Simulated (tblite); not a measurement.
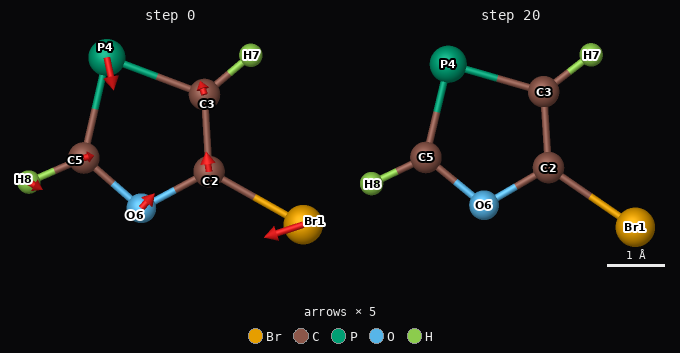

The structure of C3H2BrOP before (left) and after (right) a relaxation, at one scale. The red arrows give the displacements, magnified 5 times.

Style: ball-and-stick. Shown face on.

Computed with GFN2-xTB geometry optimisation, gas phase (tblite 0.8.0). 

### Describe what moved and what it gained.

The largest move after the best rigid fit is that of Br1, 0.15 Å. Largest moves by element: Br 0.15 Å, P 0.12 Å, C 0.07 Å, O 0.07 Å, H 0.06 Å. Among the contacts that change: P4–C5 1.837 → 1.710 Å, C3–P4 1.860 → 1.769 Å, Br1–C2 1.927 → 1.879 Å, C2–O6 1.372 → 1.330 Å. Bond angles that change, for instance: P4–C3–H7 119.0° → 126.1°, Br1–C2–O6 122.2° → 115.2°, Br1–C2–C3 122.8° → 128.2°. After 20 geometry steps the energy has fallen by 12.4 kcal/mol.
